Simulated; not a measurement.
```yaml
atoms:
  - { symbol: C, position_ang: [0.0000, 0.0000, -1.1576] }
  - { symbol: Ag, position_ang: [0.0000, 0.0000, 0.7662] }
  - { symbol: F, position_ang: [0.0000, 0.0000, 2.6855] }
  - { symbol: O, position_ang: [0.0000, 0.0000, -2.2941] }
```

Geometry: r2SCAN-D4/def2-SVP; core potentials replace the inner electrons of Ag.

Computed with isolated molecule in a Gaussian basis; Kohn-Sham density functional theory, functional PBE0.

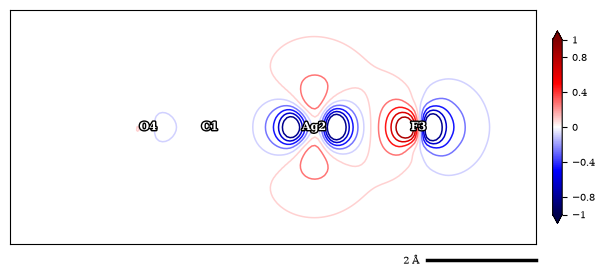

CAgFO (SMILES O=[C+][Ag-][F]). The HOMO on a plane that holds the molecular axis (values in Å⁻³ᐟ²; the overall sign is arbitrary).

Q: What is the character of this orbital?

A: By Hirshfeld shares it lies mainly on Ag2 (about 60 %) and F3 (about 35 %); it is of σ type. Its energy is −8.49 eV.

The run behind this (4 atoms in its input) took 14 s of wall time on one thread of AMD EPYC (Zen 3). The host was shared, and the program was a development build.
